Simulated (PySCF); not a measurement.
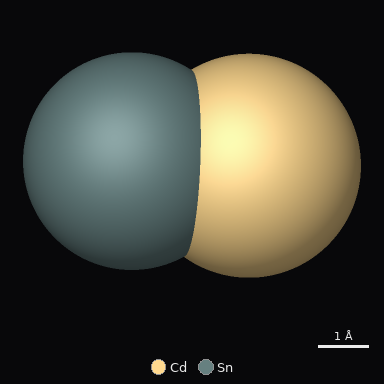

A diatomic species, drawn at its revPBE/STO-3G (UKS) bond length. The species has charge +1 and is a spin doublet. Singly occupied orbitals: π↑. Program: PySCF 2.14.0; non-relativistic.

Give the equilibrium distance, the harmonic wavenumber and the dissociation energy to ground-configuration atoms with CCSD(T)/STO-3G (ROHF); HF/STO-3G (ROHF); MP2/STO-3G (ROHF); PBE/STO-3G (UKS); PBE0/STO-3G (UKS); TPSSh/STO-3G (UKS); revPBE/STO-3G (UKS).

The species is CdSn(+).

```json
{"level": "CCSD(T)/STO-3G (ROHF)", "r_e (Å)": "2.587", "ω_e (cm⁻¹)": "154", "D_e (eV)": "2.76"}
{"level": "HF/STO-3G (ROHF)", "r_e (Å)": "2.668", "ω_e (cm⁻¹)": "157", "D_e (eV)": "2.99"}
{"level": "MP2/STO-3G (ROHF)", "r_e (Å)": "2.610", "ω_e (cm⁻¹)": "153", "D_e (eV)": "2.93"}
{"level": "PBE/STO-3G (UKS)", "r_e (Å)": "2.339", "ω_e (cm⁻¹)": "263", "D_e (eV)": "4.91"}
{"level": "PBE0/STO-3G (UKS)", "r_e (Å)": "2.404", "ω_e (cm⁻¹)": "218", "D_e (eV)": "4.25"}
{"level": "TPSSh/STO-3G (UKS)", "r_e (Å)": "2.380", "ω_e (cm⁻¹)": "231", "D_e (eV)": "4.61"}
{"level": "revPBE/STO-3G (UKS)", "r_e (Å)": "2.366", "ω_e (cm⁻¹)": "246", "D_e (eV)": "4.69"}
```
